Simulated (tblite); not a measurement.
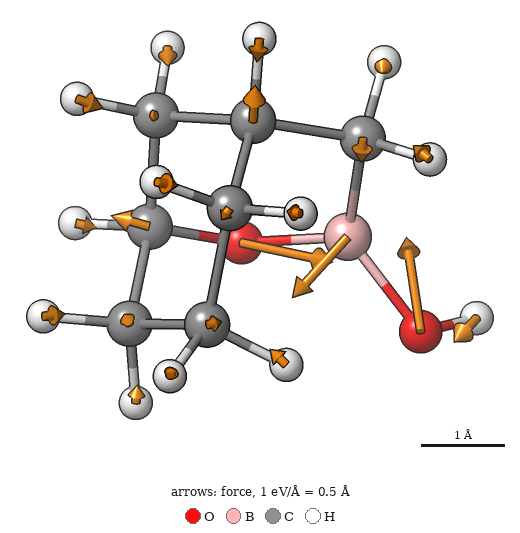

Starting geometry of C$_{7}$H$_{13}$BO$_{2}$ with the computed forces as orange arrows. Style: ball-and-stick. Shown at a tilt.

Theory: GFN2-xTB geometry optimisation, gas phase in tblite. 

**Is this structure relaxed? If not, where do the atoms go?**

It isn't relaxed: the largest force vector, on an O atom, is 2.90 eV/Å. The final displacements follow the starting forces only in part (cosine between the two patterns 0.39). After 79 geometry steps the energy has fallen by 1.307 eV. The largest move after the best rigid fit is that of an O atom, 0.94 Å. By element the largest moves are O 0.94 Å, H 0.73 Å, C 0.24 Å, B 0.10 Å. Among the contacts that change: B–O 1.483 → 1.349 Å, B–O 1.454 → 1.360 Å, C–C 1.562 → 1.535 Å, C–H 1.123 → 1.097 Å. Among the angles between lasting bonds that change: B–O–H 105.1° → 115.4°, B–O–C 112.3° → 121.3°, O–B–O 120.6° → 115.5°. Among other motions, torsion angles change about B–O by about 90°, B–O by about 45°, B–C by about 40°. Cost: 1.4 s on 1 thread of Intel(R) Xeon(R) Processor @ 2.50GHz, on a shared host.
